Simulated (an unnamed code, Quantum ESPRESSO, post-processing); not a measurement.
# puckered GeS, 1 layer: response to a perpendicular field, part 5 of 6

Wanted: polarisability and gap of puckered GeS, 1 layer against a perpendicular field.

Quantum ESPRESSO 7.5; plane-wave DFT, LDA, GBRV ultrasoft pseudopotentials; geometry and cross-check by the unnamed code with PAW datasets.

So far. Step 11 (Self-consistent run: field 0.4 V/Å): The dipole goes from 0.0000 to 0.1765 e Å, 0.4412 e Å per V/Å. Step 12 (Electrostatic potential): The slope in the vacuum is 0.400 eV/Å for an applied 0.40 V/Å, as it should be.

## 13. Band structure: field 0.4 V/Å

f3.bands.in

```
&control
  prefix = 'f3.bands'
  outdir = './out'
  pseudo_dir = './pseudo'
  calculation = 'bands'
  tefield = .true.
  dipfield = .true.
/
&system
  ibrav = 0
  nat = 4
  ntyp = 2
  ecutwfc = 40
  ecutrho = 200
  occupations = 'smearing'
  smearing = 'fd'
  degauss = 0.004
  edir = 3
  emaxpos = 0.97
  eopreg = 0.04
  eamp = 0.00777876
  nbnd = 26
/
&electrons
  conv_thr = 1e-07
  mixing_beta = 0.4
  electron_maxstep = 120
  mixing_mode = 'local-TF'
/
ATOMIC_SPECIES
  Ge  72.6300  ge_lda_v1.4.uspp.F.UPF
  S   32.0600  s_lda_v1.4.uspp.F.UPF
CELL_PARAMETERS angstrom
  4.54359089318401 0.00000000000000 -0.00000000000000
  0.00000000000000 3.63415670882300 0.00000000000000
  -0.00000000000000 0.00000000000000 19.44000000000000
ATOMIC_POSITIONS crystal
  Ge  0.069607640105 0.000000000000 0.433871187628
  S   0.430397805747 0.500000000000 0.445724041331
  S   0.930390427122 0.000000000000 0.554275580914
  Ge  0.569604127026 0.500000000000 0.566129190126
K_POINTS crystal_b
5
  0.0000000000 0.0000000000 0.0000000000 14
  0.5000000000 0.0000000000 0.0000000000 14
  0.5000000000 0.5000000000 0.0000000000 14
  0.0000000000 0.5000000000 0.0000000000 14
  0.0000000000 0.0000000000 0.0000000000 1
```

Run with:

```
$ cp -r out/f3.save out/f3.bands.save
$ cp out/f3.xml out/f3.bands.xml
$ OMP_NUM_THREADS=1 mpirun -n 4 pw.x -nk 4 -in f3.bands.in > f3.bands.out
```

Numbers of over 12 decimals in the logs are rounded to 6 here.

Log:

```text
[banner, memory and clock lines left out]
Program PWSCF v.7.5 starts
[citation notice left out]

[...]
bravais-lattice index     =            0
     lattice parameter (alat)  =       8.5861  a.u.
     unit-cell volume          =    2166.1859 (a.u.)^3
     number of atoms/cell      =            4
     number of atomic types    =            2
     number of electrons       =        40.00
     number of Kohn-Sham states=           26
     kinetic-energy cutoff     =      40.0000  Ry
     charge density cutoff     =     200.0000  Ry
     Exchange-correlation=  SLA  PZ   NOGX NOGC
                           (   1   1   0   0   0   0   0)

[...]
PseudoPot. # 1 for Ge read from file:
     ./pseudo/ge_lda_v1.4.uspp.F.UPF
     Pseudo is Ultrasoft + core correction, Zval = 14.0
     Generated by new atomic code, or converted to UPF format
     Using radial grid of  873 points,  6 beta functions with:
                l(1) =   0
                l(2) =   0
                l(3) =   1
                l(4) =   1
                l(5) =   2
                l(6) =   2
     Q(r) pseudized with  8 coefficients,  rinner =    1.400   1.400   1.400
                                                       1.400   1.400

     PseudoPot. # 2 for S  read from file:
     ./pseudo/s_lda_v1.4.uspp.F.UPF
     Pseudo is Ultrasoft + core correction, Zval =  6.0
     Generated by new atomic code, or converted to UPF format
     Using radial grid of  907 points,  6 beta functions with:
                l(1) =   0
                l(2) =   0
                l(3) =   1
                l(4) =   1
                l(5) =   2
                l(6) =   2
     Q(r) pseudized with  8 coefficients,  rinner =    1.300   1.300   1.300
                                                       1.300   1.300

     atomic species   valence    mass     pseudopotential
     Ge               14.00    72.63000     Ge( 1.00)
     S                 6.00    32.06000     S ( 1.00)

     No symmetry found

[...]
number of k points=    57  Fermi-Dirac smearing, width (Ry)=  0.0040
[...]
Dense  grid:   103581 G-vectors     FFT dimensions: (  40,  32, 180)

     Smooth grid:    74019 G-vectors     FFT dimensions: (  36,  27, 150)

     The potential is recalculated from file :
     ./out/f3.bands.save/charge-density

     negative rho (up, down):  7.951E-05 0.000E+00

     Adding external electric field

     Computed dipole along edir(3) :
        Dipole                0.3335 Ry au,          0.8477 Debye
        Dipole field          0.0019 Ry au,

        E field amplitude [Ha a.u.]:  7.7788E-03
        Potential amp.        0.4122 Ry
        Total length         35.2668 bohr

     Starting wfcs are   26 randomized atomic wfcs

     Band Structure Calculation
     Davidson diagonalization with overlap

     ethr =  2.50E-10,  avg # of iterations = 43.3

     End of band structure calculation

          k = 0.0000 0.0000 0.0000 (  9225 PWs)   bands (ev):

   -26.3419 -26.3364 -26.3046 -26.2931 -26.2849 -26.2801 -26.2774 -26.2484
   -26.2380 -26.2261 -16.0265 -14.3276  -9.8000  -7.0683  -6.3117  -5.5364
    -4.8417  -3.5674  -3.5254  -2.1496  -0.3728   0.6860   1.2520   1.4568
     2.2085   2.4967

          k = 0.0357 0.0000 0.0000 (  9239 PWs)   bands (ev):

   -26.3419 -26.3364 -26.3046 -26.2931 -26.2849 -26.2802 -26.2774 -26.2484
   -26.2380 -26.2262 -16.0210 -14.3311  -9.8088  -7.1275  -6.2686  -5.5140
    -4.8365  -3.5412  -3.5267  -2.1707  -0.3557   0.6919   1.2266   1.4648
     2.1937   2.5046

[...]
```

This step gave:

- conduction bottom, on the run's zero: -0.5033 eV
- gap by band count: 1.646 eV

Band numbers count within the set of bands kept for display. The electronic bands at the labelled points (eV, zero at the highest filled level of the SCF mesh; v1 is the highest filled band, c1 the lowest empty one):

| point | v4 | v3 | v2 | v1 | c1 | c2 | c3 | c4 |
| --- | --- | --- | --- | --- | --- | --- | --- | --- |
| Γ | -2.69 | -1.42 | -1.38 | 0.00 | 1.78 | 2.84 | 3.40 | 3.61 |
| X | -1.91 | -1.86 | -0.47 | -0.41 | 2.25 | 2.33 | 3.66 | 3.79 |
| S | -3.55 | -3.54 | -1.05 | -1.03 | 3.41 | 3.47 | 4.44 | 4.46 |
| Y | -2.15 | -2.10 | -1.09 | -1.01 | 1.79 | 1.87 | 2.83 | 2.91 |
| Γ | -2.69 | -1.42 | -1.38 | 0.00 | 1.78 | 2.84 | 3.40 | 3.61 |

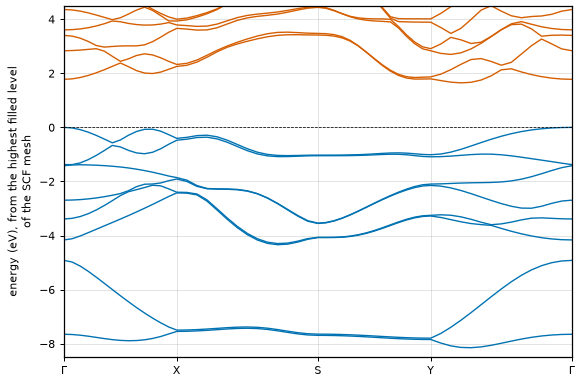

Electronic bands along the path; lines of filled and empty bands in two colours.

Upper empty bands that drop with the field can be states of the vacuum, held by the sawtooth; they depend on the cell's width.

Along this path the valence top lies at Γ and the conduction bottom near Y.

## 14. Valence density

plot_num = 0 writes the valence density.

f0.rho.in

```
&inputpp
  prefix = 'f0'
  outdir = './out'
  filplot = 'f0.rho.dat'
  plot_num = 0
/
```

Run with:

```
$ OMP_NUM_THREADS=1 mpirun -n 4 pp.x -in f0.rho.in > f0.rho.out
```

Log:

```text
[banner, memory and clock lines left out]
Program POST-PROC v.7.5 starts

          URL

     ./out/f0.save/

     IMPORTANT: XC functional enforced from input :
     Exchange-correlation= PZ
                           (   1   1   0   0   0   0   0)
     Any further DFT definition will be discarded
     Please, verify this is what you really want

     negative rho (up, down):  8.081E-05 0.000E+00

     Adding external electric field

     Computed dipole along edir(3) :
        Dipole                0.0000 Ry au,          0.0001 Debye
        Dipole field          0.0000 Ry au,

        Potential amp.       -0.0000 Ry
        Total length         35.2668 bohr

     Calling punch_plot, plot_num =   0
     Writing data to file  f0.rho.dat
     Message from routine chdens:
     namelist plot not found or invalid, exiting
```

This step gave:

| Item | Value |
| --- | --- |
| electrons by integration | 40.00 e |

Mean over planes. Table of valence density, planar mean by z:

| z (Å) | valence density, planar mean (e/Å³) |
| --- | --- |
| 5 | 7.7e-5 |
| 6 | 0.00149 |
| 7 | 0.0277 |
| 8 | 0.433 |
| 9 | 0.376 |
| 10 | 0.214 |
| 11 | 1.35 |
| 12 | 0.0926 |
| 13 | 0.00549 |
| 14 | 2.8e-4 |
| 15 | 1.5e-5 |

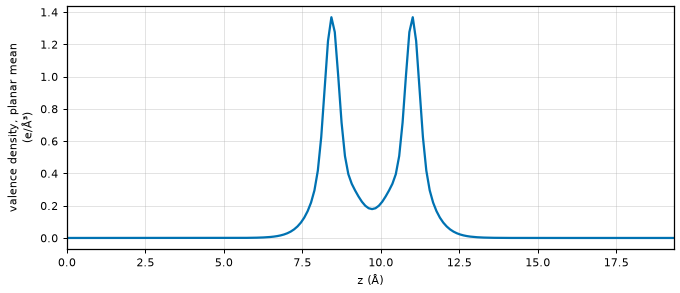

Valence density, planar mean, plotted against z.

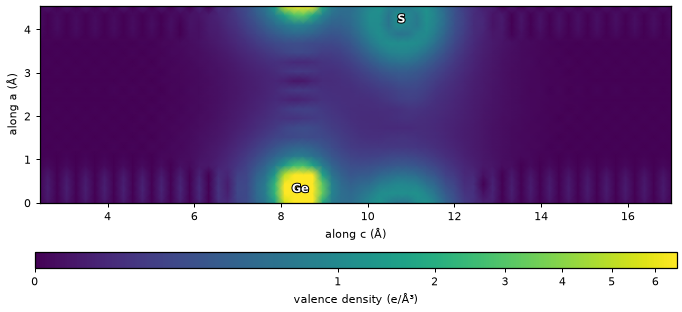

Valence density in the ca plane at fractional y = 0.000, with atoms of Ge and S within 0.2 Å of it. It is the smooth field of the valence electrons, not physical close to the nuclei. The colour scale is stretched toward low values. The far vacuum is left out of the map.

The density integrates to 40.000 electrons, as the 40 of the input ask.

## 15. Valence density

f2.rho.in

```
&inputpp
  prefix = 'f2'
  outdir = './out'
  filplot = 'f2.rho.dat'
  plot_num = 0
/
```

Run with:

```
$ OMP_NUM_THREADS=1 mpirun -n 4 pp.x -in f2.rho.in > f2.rho.out
```

## 16. Charge moved by a field of 0.2 V/Å

This step gave:

- largest charge moved across a plane: 0.001077 e/Å²
- dipole step: -0.9651 eV

The planar mean oscillates, so the rows of the table below give means over windows of 2 Å about each position, cut where the curve ends. Its maxima inside the range that stand out by 2 % of the span (Å: e/Å³): 7.5: 7.8e-4, 9.3: 1.7e-4, 10.8: 1.8e-4. Its minima: 8.5: -1.8e-4, 10.2: -1.7e-4, 12.0: -7.9e-4.

Table of planar mean by z; means over each step:

| z (Å) | planar mean (e/Å³) |
| --- | --- |
| 2 | 3.1e-8 |
| 4 | 3.0e-6 |
| 6 | 1.8e-4 |
| 8 | 3.2e-4 |
| 10 | 3.4e-5 |
| 12 | -4.7e-4 |
| 14 | -6.0e-5 |
| 16 | -6.1e-7 |
| 18 | -4.3e-9 |

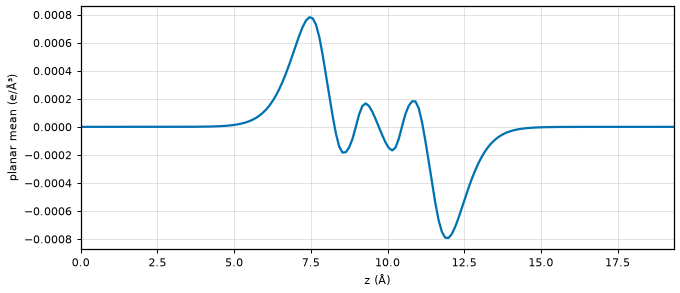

Planar mean against z.

The running integral, electrons below z oscillates, so the rows of the table below give means over windows of 2 Å about each position, cut where the curve ends. Its maxima inside the range that stand out by 2 % of the span (Å: e/Å²): 8.2: 0.00108, 9.6: 0.00107, 11.1: 0.00108. Its minima: 9.0: 9.9e-4, 10.4: 9.9e-4.

The running integral, electrons below z by z; means over each step:

| z (Å) | running integral, electrons below z (e/Å²) |
| --- | --- |
| 2 | 1.6e-8 |
| 4 | 1.5e-6 |
| 6 | 1.1e-4 |
| 8 | 8.9e-4 |
| 10 | 0.00103 |
| 12 | 6.1e-4 |
| 14 | 2.5e-5 |
| 16 | 2.1e-7 |
| 18 | 1.4e-9 |

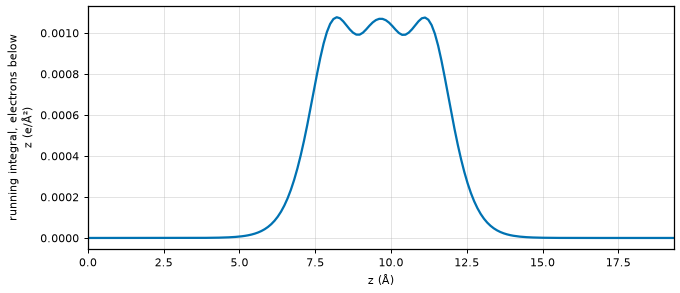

Running integral, electrons below z against z.

## 17. Polarisability from the dipole between 0 and 0.1 V/A

Read from the output:

* change of slope in the vacuum: 0.10000 eV/Å
* polarisability a cell: 6.341 Å³
* sheet polarisability 4πα/A: 4.826 Å

Table of change of the potential energy, second field less first by z:

| z (Å) | change of the potential energy, second field less first (eV) |
| --- | --- |
| 0 | -0.365 |
| 1 | -0.630 |
| 2 | -0.530 |
| 3 | -0.430 |
| 4 | -0.330 |
| 5 | -0.230 |
| 6 | -0.132 |
| 7 | -0.0471 |
| 8 | -0.0107 |
| 9 | -0.00463 |
| 10 | 0.00111 |
| 11 | 0.00911 |
| 12 | 0.0235 |
| 13 | 0.0929 |
| 14 | 0.188 |
| 15 | 0.288 |
| 16 | 0.388 |
| 17 | 0.488 |
| 18 | 0.588 |
| 19 | 0.418 |

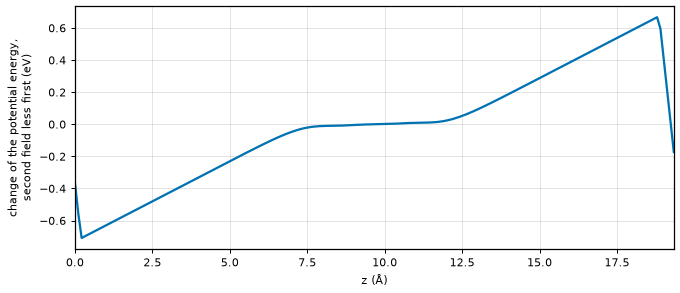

Change of the potential energy, second field less first against z.

## 18. Dipole against field

Dipole along the normal, dipole moment against applied field:

| applied field (V/Å) | dipole along the normal, dipole moment (e·Å) |
| --- | --- |
| 0.000 | 2.1e-5 |
| 0.100 | 0.0441 |
| 0.200 | 0.0881 |
| 0.400 | 0.176 |

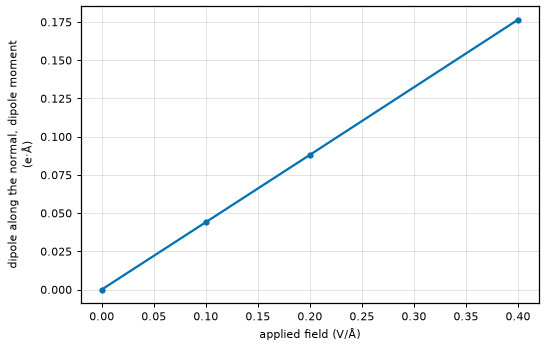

Dipole along the normal, dipole moment, plotted against applied field.

## 19. Cross-check with the unnamed code: field 0.1 V/Å

A second code with its own PAW datasets, on the same atoms.

Level of this step: plane-wave DFT, PBE, unnamed-code PAW (unnamed code).

input.yaml

```yaml
crystal:
  lattice:
    - [4.5435908932, 0.0, 0.0]
    - [0.0, 3.6341567088, 0.0]
    - [0.0, 0.0, 19.44]
  atoms:
    - { symbol: Ge, position: [0.0696076401, 0.0, 0.4338711876] }
    - { symbol: S, position: [0.4303978057, 0.5, 0.4457240413] }
    - { symbol: S, position: [0.9303904271, 0.0, 0.5542755809] }
    - { symbol: Ge, position: [0.569604127, 0.5, 0.5661291901] }
kpoints:
  mp_grid: { grid: [8, 8, 1] }
hamiltonian:
  xc: pbe
scf:
  occupations: { method: fermi_dirac, width: 0.054 }
  convergence: { dr2_threshold: 1.0e-09 }
efield:
  axis: 3
  dipole_correction: true
  ramp_position: 0.97
  ramp_width: 0.04
  amplitude: 0.1
output:
  write_potential: true
  write_density: true
  volumetric_format: npy
```

Run with:

```
$ dft run input.yaml --threads 4 --pin off --max-ram 8192MiB --backend cpu --events-out ev --progress --plain --runs-dir out
```

Log:

```text
[...]
Crystal: 4 atoms, lattice volume = 320.996 Å³
Basis set: ecut = 420 eV, 6263 PW (Γ)
Bands: 24, of which v1, the nominal top of the filled ones, is band 20 counted from 1 (19 counted from 0)
Symmetry: 2 space group operations
k-points: 25 of 64 (time reversal used)
[...]
SCF iter   1: F=—  HF=-10395.544864 eV  |F-HF|=—  |Δ(HF+E_count)|=         —  Δρ=1.92e-2  dr2=1.96e0  ethr=3.10e-3  p=0.046 e·Å  D=2.60e-2 V/Å  ΔV_dip=-0.51 eV  dr2_dipole=2.38e-5  V_vac-E_F(+/−)=5.98/4.70 eV  ⟨swp⟩=7.0  Hψ=2946  notcnv=0
[...]
SCF iter  11: F=-10395.038723 eV  HF=-10395.038723 eV  |F-HF|=5.46e-11  |Δ(HF+E_count)|=  2.00e-10  Δρ=1.77e-7  dr2=1.40e-10  ethr=2.50e-12  p=0.044 e·Å  D=2.49e-2 V/Å  ΔV_dip=-0.48 eV  dr2_dipole=2.60e-14  V_vac-E_F(+/−)=4.83/3.53 eV  ⟨swp⟩=3.0  Hψ=1281  notcnv=0
SCF 1 converged in 11 iterations: F = -10395.038723 eV  dr2 = 1.40e-10
[...]
WARN: The output density's exchange-correlation potential varies sharply where the density is thin. Do not read a vacuum level from v_tot or v_xc, or from such a field of the output density. On a cell that repeats whose density bears no net charge and no dipole along the vacuum's axis use v_es (v_loc + v_h of the components); under efield.dipole_correction with no amplitude use v_es + v_field, which holds any externa [...]
SCF converged after 11 iterations
Free energy (F): -10395.038723 eV
[...]
Internal energy: -10395.038723 eV  (E = F + TS)
E sigma→0 (E₀):  -10395.038723 eV
Fermi energy:    -1.050713 eV
Dipole field:    D = 0.024874 V/Å  (p = 0.044125 e·Å, saw-weighted, corrected)
Work function:   not extracted (applied field tilts the vacuum); planar V_es + V_field profile in the machine report
[...]
--- Band table (eV; the first three rows and the last of 25) ---
  k-point 0: bands = [... 16 lower, -4.6329, -3.3376, -3.3331, -1.9447, -0.0562, 1.0359, 1.5895, 2.4850]
  k-point 1: bands = [... 16 lower, -4.8823, -3.7174, -3.1062, -2.0145, 0.0790, 1.3317, 1.6866, 2.2433]
  k-point 2: bands = [... 16 lower, -4.7305, -3.9618, -2.9327, -2.2659, 0.3153, 0.4706, 1.7686, 1.7884]
  k-point 24: bands = [... 16 lower, -5.4674, -5.4645, -2.9706, -2.9644, 1.6015, 1.6176, 2.5955, 2.6023]
```

Wall time 6.9 s (4 threads); peak memory 0.61 GiB; 25 s of CPU time.

Read from the output:

```
free energy             : -10395.0387 eV
Fermi energy            : -1.051 eV
gap by band count       : 1.785 eV
dipole along the normal : 0.04413 e·Å
```

At 0.1 V/Å the unnamed code's dipole is 0.0441 e Å against 0.0441 from pw.x, under another functional.

## 20. Cross-check with the unnamed code: field -0.1 V/Å

input.yaml, as its differences from the input of step 19:

```diff
@@ -22,3 +22,3 @@
   ramp_width: 0.04
-  amplitude: 0.1
+  amplitude: -0.1
 output:
```

Log:

```text
[...]
Crystal: 4 atoms, lattice volume = 320.996 Å³
Basis set: ecut = 420 eV, 6263 PW (Γ)
Bands: 24, of which v1, the nominal top of the filled ones, is band 20 counted from 1 (19 counted from 0)
Symmetry: 2 space group operations
k-points: 25 of 64 (time reversal used)
[...]
--- Band table (eV; the first three rows and the last of 25) ---
  k-point 0: bands = [... 16 lower, -4.6621, -3.3668, -3.3623, -1.9739, -0.0854, 1.0066, 1.5603, 2.4654]
  k-point 1: bands = [... 16 lower, -4.9115, -3.7466, -3.1354, -2.0437, 0.0498, 1.3025, 1.6574, 2.2144]
  k-point 2: bands = [... 16 lower, -4.7597, -3.9910, -2.9619, -2.2951, 0.2861, 0.4414, 1.7394, 1.7592]
  k-point 24: bands = [... 16 lower, -5.4967, -5.4936, -2.9999, -2.9936, 1.5723, 1.5884, 2.5663, 2.5730]
[key lines of the parts left out:]
SCF converged after 10 iterations
Free energy (F): -10395.038723 eV
Fermi energy:    -1.079914 eV
Dipole field:    D = -0.024864 V/Å  (p = -0.044107 e·Å, saw-weighted, corrected)
```

It took 6.1 s on 4 threads; peak memory 0.61 GiB.

Read from the output:

```
Fermi energy            : -1.080 eV
dipole along the normal : -0.04411 e·Å
```

## 21. Dipole against field, the unnamed code

Table of dipole along the normal, dipole moment by applied field:

| applied field (V/Å) | dipole along the normal, dipole moment (e·Å) |
| --- | --- |
| -0.1000 | -0.0441 |
| 0.0000 | 4.5e-5 |
| 0.1000 | 0.0441 |

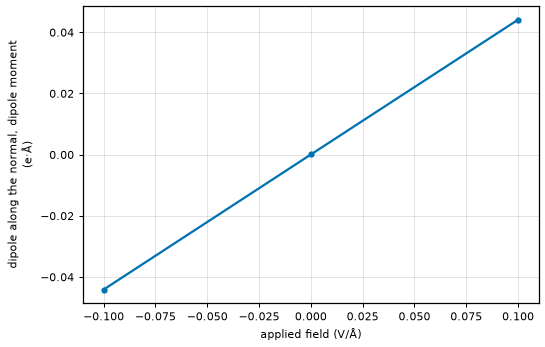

Dipole along the normal, dipole moment, plotted against applied field.

(Continued in part 6 of 6.)

[Logs are printed without paths, hosts, clocks, repeated set-up lines and the standing remarks that a program may print on its own settings, such as how far it seeks lower states.]

[Hosts, paths, dates, database ids (printed as entryN), source tags and the programs' standing remarks are cut or masked in the printed files.]

[Maps of the electrostatic potential energy from the unnamed code leave out the sawtooth potential of an applied field or a dipole correction, so their vacuum need not be flat; planar profiles and work functions include it.]
